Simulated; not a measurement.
## Run report: SnPbSiC, geometry relaxation (part 1 of 5)

- system: SnPbSiC (P1, 16 atoms in the cell)
- method: DFT PBE, scalar-relativistic, plane waves, PAW, no spin polarisation

The structure was built on a prototype by a generator; it need not be a known phase. It belongs to a series of runs on one base structure; here: elements placed on the diamond lattice with like neighbours.

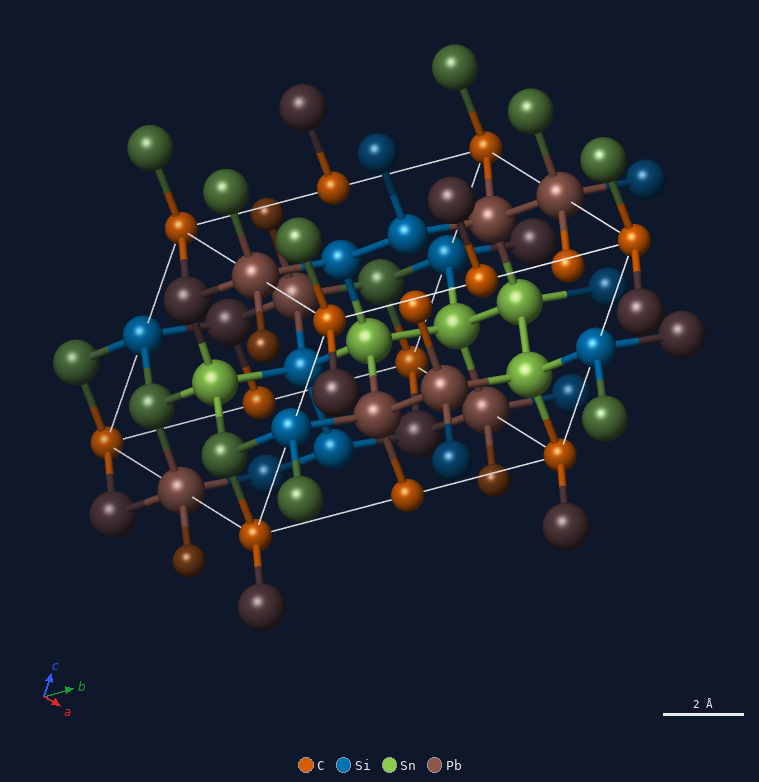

Fig. 1: The input geometry (ball-and-stick view of the cell of the calculation, set on other vectors, seen slightly off an axis; neighbours outside the cell are drawn fainter). An atom can appear more than once, as a periodic image.

Input file:
```yaml
crystal:
  lattice:
    - [-5.668194, 5.668194, 0.0]
    - [-5.668194, 0.0, 5.668194]
    - [0.0, 5.668194, 5.668194]
  atoms:
    - { symbol: C, position: [0.0034735323, 0.9976041563, 0.0003085519] }
    - { symbol: C, position: [0.5001663077, 0.4943773543, 0.0030090719] }
    - { symbol: C, position: [0.3757834641, 0.8741776029, 0.8734253007] }
    - { symbol: C, position: [0.8780342936, 0.3753798193, 0.8743731611] }
    - { symbol: Si, position: [0.5035189739, 0.9982994577, 6.84942e-05] }
    - { symbol: Si, position: [0.0009846414, 0.503919401, 0.4996140831] }
    - { symbol: Si, position: [0.3749175643, 0.8773852534, 0.3726851664] }
    - { symbol: Si, position: [0.3771346438, 0.3765708774, 0.8740513538] }
    - { symbol: Sn, position: [0.9906475063, 0.0050804574, 0.5029378674] }
    - { symbol: Sn, position: [0.4997996799, 0.5033699285, 0.5024457103] }
    - { symbol: Sn, position: [0.8706141761, 0.8802562532, 0.3720580384] }
    - { symbol: Sn, position: [0.8755774644, 0.3707076337, 0.3797660928] }
    - { symbol: Pb, position: [0.998275778, 0.4920446079, 0.0005222945] }
    - { symbol: Pb, position: [0.5014632759, 0.0002303367, 0.4979836559] }
    - { symbol: Pb, position: [0.8675781458, 0.8726820776, 0.8811917217] }
    - { symbol: Pb, position: [0.3730517163, 0.3808396176, 0.3704307428] }
  symmetry: { detect: false }
basis:
  ecutwfc: 420
kpoints:
  mp_grid: { grid: [2, 2, 2], shift: [0.5, 0.5, 0.5] }
hamiltonian:
  xc: pbe
scf:
  occupations: { method: gaussian, width: 0.1 }
  lower_state_search: "off"
output:
  forces: true
  stress: true
  eigenvalues: true
relax:
  adjacent_minimum: "off"
  f_tol: 0.04
  max_steps: 50
  cell: { stress_tol: 0.3 }
```

Machine: 4 threads of Intel Xeon @ 2.50GHz (Skylake/Cascade Lake), 189 GiB of memory available, shared host.

Launch command:
```bash
dft run input.yaml --threads 4 --pin off --max-ram 9216MiB --backend cpu --events-out ev --progress --plain --runs-dir out
```

Log:
```
Engine: dft, x86_64-unknown-linux-gnu
Pseudopotentials: kind: paw
Pseudopotential: C, paw, valence charge 4, recommended cutoff 420 eV (normal), C.paw
Pseudopotential: Si, paw, valence charge 4, recommended cutoff 420 eV (normal), Si.paw
Pseudopotential: Sn, paw, valence charge 14, recommended cutoff 420 eV (normal), Sn.paw
Pseudopotential: Pb, paw, valence charge 14, recommended cutoff 420 eV (normal), Pb.paw
Functional definition: PBE
  parameter kappa = 0.804
  parameter beta = 0.06672455060314922
  exchange = pbe_x(kappa = kappa, mu = beta*pi^2/3)
  correlation = pbe_c(beta = beta)
Crystal: 16 atoms, lattice volume = 364.220 Å³
Basis set: ecut = 420 eV, 7119 PW (Γ), exchange–correlation on 108×108×108 points (8 copies of the dense FFT grid, shifted against one another)
Bands: 88, of which v1, the nominal top of the filled ones, is band 72 counted from 1 (71 counted from 0)
Symmetry: 1 space group operations
k-points: 4 of 8 (time reversal used)
Non-local potential: C, projectors of the file, l = 0: 2, l = 1: 2, l = 2: 1
Non-local potential: Si, projectors of the file, l = 0: 2, l = 1: 2, l = 2: 2
Non-local potential: Sn, projectors of the file, l = 0: 2, l = 1: 2, l = 2: 2, l = 3: 2
Non-local potential: Pb, projectors of the file, l = 0: 2, l = 1: 2, l = 2: 2, l = 3: 2
PAW form: soft (Blöchl's): semilocal exchange-correlation on the pseudo side does not see the compensation charge
PAW one-centre angular grid: C, 110 points (default); XC on 64 Gauss nodes
PAW one-centre angular grid: Si, 110 points (default); XC on 64 Gauss nodes
PAW one-centre angular grid: Sn, 590 points (default); XC on 64 Gauss nodes
PAW one-centre angular grid: Pb, 590 points (default); XC on 64 Gauss nodes
Initial density: superposition of atomic densities (neutral atoms: chi_scale 0, normalization atom), corrected by the library's trained network
Initial wavefunctions: pseudopotential atomic-orbital guess
Functional: x = pbe(κ = 0.804, μ = 0.2195149727645171), c = pbe(β = 0.06672455060314922)
SCF iter   1: F=—  HF=-75239.017087 eV  |F-HF|=—  |Δ(HF+E_count)|=         —  Δρ=4.57e-3  dr2=1.75e-1  ethr=1.77e-3  ⟨swp⟩=10.5  Hψ=1860  notcnv=0
preconditioner: auto → LDOS  [insulator: Δε(μ)=0.162 eV  Ē_g=15.680 eV  σ=0.100 eV  W_gap=0.75  n_scr=64 (ndim 8)  ℏωp=23.3 eV  f_vac=0.016  D(μ)=2.93/eV (n_scr^D=14)  ε∞_Penn≈3.2  β→1.0]
SCF iter   2: F=—  HF=-75239.008550 eV  |F-HF|=—  |Δ(HF+E_count)|=   8.54e-3  Δρ=2.71e-3  dr2=5.43e-2  ethr=1.21e-4  ⟨swp⟩=3.0  Hψ=797  notcnv=0  defer=35
SCF iter   3: F=—  HF=-75238.995845 eV  |F-HF|=—  |Δ(HF+E_count)|=   1.27e-2  Δρ=6.71e-4  dr2=4.07e-3  ethr=3.77e-5  ⟨swp⟩=2.0  Hψ=604  notcnv=0  defer=35
SCF iter   4: F=—  HF=-75238.994982 eV  |F-HF|=—  |Δ(HF+E_count)|=   8.63e-4  Δρ=2.08e-4  dr2=4.55e-4  ethr=2.82e-6  ⟨swp⟩=2.2  Hψ=606  notcnv=0  defer=35
SCF iter   5: F=—  HF=-75238.994896 eV  |F-HF|=—  |Δ(HF+E_count)|=   8.59e-5  Δρ=5.36e-5  dr2=1.63e-5  ethr=3.16e-7  ⟨swp⟩=2.5  Hψ=585  notcnv=0  defer=35
SCF iter   6: F=—  HF=-75238.994868 eV  |F-HF|=—  |Δ(HF+E_count)|=   2.90e-5  Δρ=1.84e-5  dr2=1.48e-6  ethr=1.13e-8  ⟨swp⟩=2.5  Hψ=649  notcnv=0  defer=3
SCF iter   7: F=—  HF=-75238.994868 eV  |F-HF|=—  |Δ(HF+E_count)|=   3.65e-7  Δρ=5.59e-6  dr2=1.16e-7  ethr=1.03e-9  ⟨swp⟩=3.0  Hψ=684  notcnv=0  defer=3
SCF iter   8: F=-75238.994868 eV  HF=-75238.994868 eV  |F-HF|=3.93e-10  |Δ(HF+E_count)|=   5.49e-8  Δρ=1.48e-6  dr2=9.18e-9  ethr=6.94e-11  ⟨swp⟩=14.2  Hψ=1911  notcnv=0
SCF 1 converged in 8 iterations: F = -75238.994868 eV  dr2 = 9.18e-9
  greatest PAW one-centre occupation: 0.991 electrons in one spin orbital (limit 2), on the Sn atom at site 10 (counted from 0), in its partial waves of l = 2
relax step   1: F+E_penalty+E_count = -75238.99486795 eV  Δ(F+E_penalty+E_count) = +0.000e0 eV  max|allowed force component| = 5.761e0 eV/Å  Δτ_max = 0.0000 Å  P = +15.343 GPa  Ω = 364.220 Å³  (8 SCF iters, dr2 threshold 1.00e-7 eV, accepted)
Crystal: 16 atoms, lattice volume = 389.812 Å³
Basis set: ecut = 420 eV, 7639 PW (Γ), exchange–correlation on 108×108×108 points (8 copies of the dense FFT grid, shifted against one another)
Initial density: handed on by an earlier stage of this run
Initial wavefunctions: those handed on with the density
iter 1 solved again at ethr=3.60e-4 eV; its pass at ethr=3.10e-3 eV (dr2=5.19e-1 eV) is discarded
SCF iter   1: F=—  HF=-75246.147128 eV  |F-HF|=—  |Δ(HF+E_count)|=         —  Δρ=1.24e-2  dr2=5.16e-1  ethr=3.60e-4  ⟨swp⟩=1.5  Hψ=2115  notcnv=0
preconditioner: auto → LDOS  [insulator: Δε(μ)=0.243 eV  Ē_g=15.181 eV  σ=0.100 eV  W_gap=0.91  n_scr=64 (ndim 8)  ℏωp=22.6 eV  f_vac=0.029  D(μ)=1.91/eV (n_scr^D=4)  ε∞_Penn≈3.2  β→1.0]
SCF iter   2: F=—  HF=-75246.171540 eV  |F-HF|=—  |Δ(HF+E_count)|=   2.44e-2  Δρ=6.24e-3  dr2=3.34e-1  ethr=3.58e-4  ⟨swp⟩=3.5  Hψ=768  notcnv=0
SCF iter   3: F=—  HF=-75246.087848 eV  |F-HF|=—  |Δ(HF+E_count)|=   8.37e-2  Δρ=1.95e-3  dr2=4.12e-2  ethr=2.32e-4  ⟨swp⟩=3.0  Hψ=754  notcnv=0
SCF iter   4: F=—  HF=-75246.079259 eV  |F-HF|=—  |Δ(HF+E_count)|=   8.59e-3  Δρ=4.94e-4  dr2=1.34e-3  ethr=2.86e-5  ⟨swp⟩=2.0  Hψ=640  notcnv=0
SCF iter   5: F=—  HF=-75246.078973 eV  |F-HF|=—  |Δ(HF+E_count)|=   2.86e-4  Δρ=1.31e-4  dr2=8.88e-5  ethr=9.28e-7  ⟨swp⟩=2.0  Hψ=649  notcnv=0
SCF iter   6: F=—  HF=-75246.078992 eV  |F-HF|=—  |Δ(HF+E_count)|=   1.92e-5  Δρ=4.69e-5  dr2=1.22e-5  ethr=6.17e-8  ⟨swp⟩=2.0  Hψ=630  notcnv=0
SCF iter   7: F=-75246.078993 eV  HF=-75246.078993 eV  |F-HF|=6.12e-8  |Δ(HF+E_count)|=   1.15e-6  Δρ=1.12e-5  dr2=5.86e-7  ethr=1.11e-9  ⟨swp⟩=9.0  Hψ=2063  notcnv=0
SCF 2 converged in 7 iterations: F = -75246.078993 eV  dr2 = 5.86e-7
relax step   2: F+E_penalty+E_count = -75246.07899310 eV  Δ(F+E_penalty+E_count) = -7.084e0 eV  max|allowed force component| = 2.120e0 eV/Å  Δτ_max = 0.1949 Å  P = +4.064 GPa  Ω = 389.812 Å³  energy of the carried Pulay correction = -1.200e-2 eV  (7 SCF iters, dr2 threshold 1.60e-6 eV, accepted)
[... from here on the SCF iterations and repeated set-up lines of each step are left out, up to the last step ...]
SCF 3 converged in 9 iterations: F = -75248.925380 eV  dr2 = 4.08e-7
relax step   3: F+E_penalty+E_count = -75248.92537959 eV  Δ(F+E_penalty+E_count) = -2.846e0 eV  max|allowed force component| = 1.146e0 eV/Å  Δτ_max = 0.1991 Å  P = +1.675 GPa  Ω = 389.144 Å³  energy of the carried Pulay correction = -1.169e-2 eV  (9 SCF iters, dr2 threshold 1.60e-6 eV, accepted)
SCF 4 converged in 8 iterations: F = -75250.133333 eV  dr2 = 6.38e-7
relax step   4: F+E_penalty+E_count = -75250.13333264 eV  Δ(F+E_penalty+E_count) = -1.208e0 eV  max|allowed force component| = 2.036e0 eV/Å  Δτ_max = 0.1950 Å  P = +2.117 GPa  Ω = 389.914 Å³  energy of the carried Pulay correction = -1.204e-2 eV  (8 SCF iters, dr2 threshold 1.60e-6 eV, accepted)
SCF 5 converged in 7 iterations: F = -75251.236570 eV  dr2 = 1.22e-6
relax step   5: F+E_penalty+E_count = -75251.23656972 eV  Δ(F+E_penalty+E_count) = -1.103e0 eV  max|allowed force component| = 2.010e0 eV/Å  Δτ_max = 0.1975 Å  P = +0.832 GPa  Ω = 395.286 Å³  energy of the carried Pulay correction = -1.446e-2 eV  (7 SCF iters, dr2 threshold 1.60e-6 eV, accepted)
SCF 6 converged in 8 iterations: F = -75252.687493 eV  dr2 = 7.51e-7
relax step   6: F+E_penalty+E_count = -75252.68749262 eV  Δ(F+E_penalty+E_count) = -1.451e0 eV  max|allowed force component| = 3.164e0 eV/Å  Δτ_max = 0.1947 Å  P = +0.150 GPa  Ω = 397.209 Å³  energy of the carried Pulay correction = -1.531e-2 eV  (8 SCF iters, dr2 threshold 1.60e-6 eV, accepted)
SCF 7 converged in 7 iterations: F = -75253.563149 eV  dr2 = 1.53e-6
relax step   7: F+E_penalty+E_count = -75253.56314896 eV  Δ(F+E_penalty+E_count) = -8.757e-1 eV  max|allowed force component| = 2.884e0 eV/Å  Δτ_max = 0.2000 Å  P = -0.560 GPa  Ω = 402.887 Å³  energy of the carried Pulay correction = -1.782e-2 eV  (7 SCF iters, dr2 threshold 1.60e-6 eV, accepted)
SCF 8 converged in 8 iterations: F = -75254.207784 eV  dr2 = 6.01e-7
relax step   8: F+E_penalty+E_count = -75254.20778425 eV  Δ(F+E_penalty+E_count) = -6.446e-1 eV  max|allowed force component| = 2.842e0 eV/Å  Δτ_max = 0.1943 Å  P = +1.181 GPa  Ω = 404.054 Å³  energy of the carried Pulay correction = -1.833e-2 eV  (8 SCF iters, dr2 threshold 1.60e-6 eV, accepted)
SCF 9 converged in 9 iterations: F = -75255.407309 eV  dr2 = 3.98e-7
relax step   9: F+E_penalty+E_count = -75255.40730866 eV  Δ(F+E_penalty+E_count) = -1.200e0 eV  max|allowed force component| = 2.419e0 eV/Å  Δτ_max = 0.1911 Å  P = -1.145 GPa  Ω = 408.633 Å³  energy of the carried Pulay correction = -2.031e-2 eV  (9 SCF iters, dr2 threshold 1.60e-6 eV, accepted)
SCF 10 converged in 9 iterations: F = -75255.912168 eV  dr2 = 5.59e-7
relax step  10: F+E_penalty+E_count = -75255.91216770 eV  Δ(F+E_penalty+E_count) = -5.049e-1 eV  max|allowed force component| = 3.096e0 eV/Å  Δτ_max = 0.1949 Å  P = +0.348 GPa  Ω = 408.458 Å³  energy of the carried Pulay correction = -2.024e-2 eV  (9 SCF iters, dr2 threshold 1.60e-6 eV, accepted)
SCF 11 converged in 8 iterations: F = -75256.418959 eV  dr2 = 1.34e-7
relax step  11: F+E_penalty+E_count = -75256.41895889 eV  Δ(F+E_penalty+E_count) = -5.068e-1 eV  max|allowed force component| = 1.366e0 eV/Å  Δτ_max = 0.1936 Å  P = +0.741 GPa  Ω = 400.182 Å³  energy of the carried Pulay correction = -1.663e-2 eV  (8 SCF iters, dr2 threshold 1.60e-6 eV, accepted)
SCF 12 converged in 6 iterations: F = -75256.867508 eV  dr2 = 1.50e-6
relax step  12: F+E_penalty+E_count = -75256.86750838 eV  Δ(F+E_penalty+E_count) = -4.485e-1 eV  max|allowed force component| = 1.596e0 eV/Å  Δτ_max = 0.1908 Å  P = +0.760 GPa  Ω = 401.725 Å³  energy of the carried Pulay correction = -1.731e-2 eV  (6 SCF iters, dr2 threshold 1.60e-6 eV, accepted)
SCF 13 converged in 7 iterations: F = -75257.432871 eV  dr2 = 1.41e-7
relax step  13: F+E_penalty+E_count = -75257.43287113 eV  Δ(F+E_penalty+E_count) = -5.654e-1 eV  max|allowed force component| = 1.587e0 eV/Å  Δτ_max = 0.1994 Å  P = +0.353 GPa  Ω = 406.271 Å³  energy of the carried Pulay correction = -1.929e-2 eV  (7 SCF iters, dr2 threshold 1.60e-6 eV, accepted)
SCF 14 converged in 7 iterations: F = -75257.932280 eV  dr2 = 1.87e-7
relax step  14: F+E_penalty+E_count = -75257.93227973 eV  Δ(F+E_penalty+E_count) = -4.994e-1 eV  max|allowed force component| = 1.812e0 eV/Å  Δτ_max = 0.1952 Å  P = +0.270 GPa  Ω = 408.032 Å³  energy of the carried Pulay correction = -2.005e-2 eV  (7 SCF iters, dr2 threshold 1.60e-6 eV, accepted)
SCF 15 converged in 7 iterations: F = -75258.387830 eV  dr2 = 2.28e-7
relax step  15: F+E_penalty+E_count = -75258.38782996 eV  Δ(F+E_penalty+E_count) = -4.556e-1 eV  max|allowed force component| = 1.833e0 eV/Å  Δτ_max = 0.1951 Å  P = +0.375 GPa  Ω = 410.062 Å³  energy of the carried Pulay correction = -2.093e-2 eV  (7 SCF iters, dr2 threshold 1.60e-6 eV, accepted)
SCF 16 converged in 7 iterations: F = -75258.861782 eV  dr2 = 2.05e-7
relax step  16: F+E_penalty+E_count = -75258.86178159 eV  Δ(F+E_penalty+E_count) = -4.740e-1 eV  max|allowed force component| = 1.381e0 eV/Å  Δτ_max = 0.2000 Å  P = +0.198 GPa  Ω = 413.063 Å³  energy of the carried Pulay correction = -2.221e-2 eV  (7 SCF iters, dr2 threshold 1.60e-6 eV, accepted)
SCF 17 converged in 7 iterations: F = -75259.139454 eV  dr2 = 8.04e-7
relax step  17: F+E_penalty+E_count = -75259.13945440 eV  Δ(F+E_penalty+E_count) = -2.777e-1 eV  max|allowed force component| = 6.484e-1 eV/Å  Δτ_max = 0.2000 Å  P = -0.412 GPa  Ω = 420.157 Å³  energy of the carried Pulay correction = -2.521e-2 eV  (7 SCF iters, dr2 threshold 1.60e-6 eV, accepted)
SCF 18 converged in 7 iterations: F = -75259.364684 eV  dr2 = 8.29e-7
relax step  18: F+E_penalty+E_count = -75259.36468412 eV  Δ(F+E_penalty+E_count) = -2.252e-1 eV  max|allowed force component| = 8.808e-1 eV/Å  Δτ_max = 0.1950 Å  P = -0.683 GPa  Ω = 420.708 Å³  energy of the carried Pulay correction = -2.544e-2 eV  (7 SCF iters, dr2 threshold 1.60e-6 eV, accepted)
SCF 19 converged in 7 iterations: F = -75259.542444 eV  dr2 = 2.30e-7
relax step  19: F+E_penalty+E_count = -75259.54244430 eV  Δ(F+E_penalty+E_count) = -1.778e-1 eV  max|allowed force component| = 8.756e-1 eV/Å  Δτ_max = 0.1956 Å  P = +0.104 GPa  Ω = 415.858 Å³  energy of the carried Pulay correction = -2.340e-2 eV  (7 SCF iters, dr2 threshold 1.60e-6 eV, accepted)
SCF 20 converged in 7 iterations: F = -75259.689882 eV  dr2 = 2.33e-7
relax step  20: F+E_penalty+E_count = -75259.68988243 eV  Δ(F+E_penalty+E_count) = -1.474e-1 eV  max|allowed force component| = 4.192e-1 eV/Å  Δτ_max = 0.1903 Å  P = -0.215 GPa  Ω = 413.468 Å³  energy of the carried Pulay correction = -2.239e-2 eV  (7 SCF iters, dr2 threshold 1.60e-6 eV, accepted)
SCF 21 converged in 8 iterations: F = -75259.714281 eV  dr2 = 1.08e-6
relax step  21: F+E_penalty+E_count = -75259.71428107 eV  Δ(F+E_penalty+E_count) = -2.440e-2 eV  max|allowed force component| = 5.961e-1 eV/Å  Δτ_max = 0.1806 Å  P = +0.410 GPa  Ω = 406.047 Å³  energy of the carried Pulay correction = -1.919e-2 eV  (8 SCF iters, dr2 threshold 1.60e-6 eV, accepted)
SCF 22 converged in 7 iterations: F = -75259.811422 eV  dr2 = 2.28e-7
relax step  22: F+E_penalty+E_count = -75259.81142213 eV  Δ(F+E_penalty+E_count) = -9.714e-2 eV  max|allowed force component| = 2.614e-1 eV/Å  Δτ_max = 0.2000 Å  P = +0.223 GPa  Ω = 406.316 Å³  energy of the carried Pulay correction = -1.931e-2 eV  (7 SCF iters, dr2 threshold 1.60e-6 eV, accepted)
SCF 23 converged in 6 iterations: F = -75259.844771 eV  dr2 = 1.14e-6
relax step  23: F+E_penalty+E_count = -75259.84477078 eV  Δ(F+E_penalty+E_count) = -3.335e-2 eV  max|allowed force component| = 3.107e-1 eV/Å  Δτ_max = 0.1052 Å  P = -0.134 GPa  Ω = 410.854 Å³  energy of the carried Pulay correction = -2.127e-2 eV  (6 SCF iters, dr2 threshold 1.60e-6 eV, accepted)
SCF 24 converged in 6 iterations: F = -75259.873350 eV  dr2 = 1.32e-6
relax step  24: F+E_penalty+E_count = -75259.87335018 eV  Δ(F+E_penalty+E_count) = -2.858e-2 eV  max|allowed force component| = 1.806e-1 eV/Å  Δτ_max = 0.1633 Å  P = +0.241 GPa  Ω = 405.443 Å³  energy of the carried Pulay correction = -1.893e-2 eV  (6 SCF iters, dr2 threshold 1.60e-6 eV, accepted)
SCF 25 converged in 6 iterations: F = -75259.898717 eV  dr2 = 3.59e-7
relax step  25: F+E_penalty+E_count = -75259.89871711 eV  Δ(F+E_penalty+E_count) = -2.537e-2 eV  max|allowed force component| = 1.086e-1 eV/Å  Δτ_max = 0.0618 Å  P = -0.039 GPa  Ω = 407.884 Å³  energy of the carried Pulay correction = -1.999e-2 eV  (6 SCF iters, dr2 threshold 1.60e-6 eV, accepted)
SCF 26 converged in 6 iterations: F = -75259.912169 eV  dr2 = 1.26e-7
relax step  26: F+E_penalty+E_count = -75259.91216865 eV  Δ(F+E_penalty+E_count) = -1.345e-2 eV  max|allowed force component| = 5.645e-2 eV/Å  Δτ_max = 0.0466 Å  P = -0.124 GPa  Ω = 409.068 Å³  energy of the carried Pulay correction = -2.050e-2 eV  (6 SCF iters, dr2 threshold 7.38e-7 eV, accepted)
SCF 27 converged in 7 iterations: F = -75259.926518 eV  dr2 = 5.09e-8
relax step  27: F+E_penalty+E_count = -75259.92651847 eV  Δ(F+E_penalty+E_count) = -1.435e-2 eV  max|allowed force component| = 9.988e-2 eV/Å  Δτ_max = 0.1011 Å  P = -0.058 GPa  Ω = 408.861 Å³  energy of the carried Pulay correction = -2.041e-2 eV  (7 SCF iters, dr2 threshold 1.99e-7 eV, accepted)
SCF 28 converged in 7 iterations: F = -75259.961870 eV  dr2 = 1.30e-7
relax step  28: F+E_penalty+E_count = -75259.96186979 eV  Δ(F+E_penalty+E_count) = -3.535e-2 eV  max|allowed force component| = 2.612e-1 eV/Å  Δτ_max = 0.1926 Å  P = -0.002 GPa  Ω = 408.090 Å³  energy of the carried Pulay correction = -2.008e-2 eV  (7 SCF iters, dr2 threshold 6.24e-7 eV, accepted)
SCF 29 converged in 7 iterations: F = -75260.036711 eV  dr2 = 1.66e-7
relax step  29: F+E_penalty+E_count = -75260.03671145 eV  Δ(F+E_penalty+E_count) = -7.484e-2 eV  max|allowed force component| = 5.041e-1 eV/Å  Δτ_max = 0.1921 Å  P = +0.018 GPa  Ω = 407.900 Å³  energy of the carried Pulay correction = -2.000e-2 eV  (7 SCF iters, dr2 threshold 1.60e-6 eV, accepted)
SCF 30 converged in 7 iterations: F = -75260.081165 eV  dr2 = 2.46e-7
relax step  30: F+E_penalty+E_count = -75260.08116477 eV  Δ(F+E_penalty+E_count) = -4.445e-2 eV  max|allowed force component| = 5.619e-1 eV/Å  Δτ_max = 0.1946 Å  P = +0.188 GPa  Ω = 408.059 Å³  energy of the carried Pulay correction = -2.007e-2 eV  (7 SCF iters, dr2 threshold 1.60e-6 eV, accepted)
SCF 31 converged in 7 iterations: F = -75260.106298 eV  dr2 = 3.15e-7
relax step  31: F+E_penalty+E_count = -75260.10629796 eV  Δ(F+E_penalty+E_count) = -2.513e-2 eV  max|allowed force component| = 6.139e-1 eV/Å  Δτ_max = 0.1950 Å  P = -0.021 GPa  Ω = 410.424 Å³  energy of the carried Pulay correction = -2.108e-2 eV  (7 SCF iters, dr2 threshold 1.60e-6 eV, accepted)
SCF 32 converged in 7 iterations: F = -75260.190391 eV  dr2 = 1.37e-6
relax step  32: F+E_penalty+E_count = -75260.19039140 eV  Δ(F+E_penalty+E_count) = -8.409e-2 eV  max|allowed force component| = 3.186e-1 eV/Å  Δτ_max = 0.2000 Å  P = -0.154 GPa  Ω = 409.198 Å³  energy of the carried Pulay correction = -2.056e-2 eV  (7 SCF iters, dr2 threshold 1.60e-6 eV, accepted)
SCF 33 converged in 8 iterations: F = -75260.243068 eV  dr2 = 2.20e-7
```

Timing: the PBE cell relaxation behind this (16 atoms in its input) needed 8.6 min (wall time) on 4 threads of Intel Xeon at 2.5 GHz (Skylake/Cascade Lake). The machine was shared, and the program was a development build.
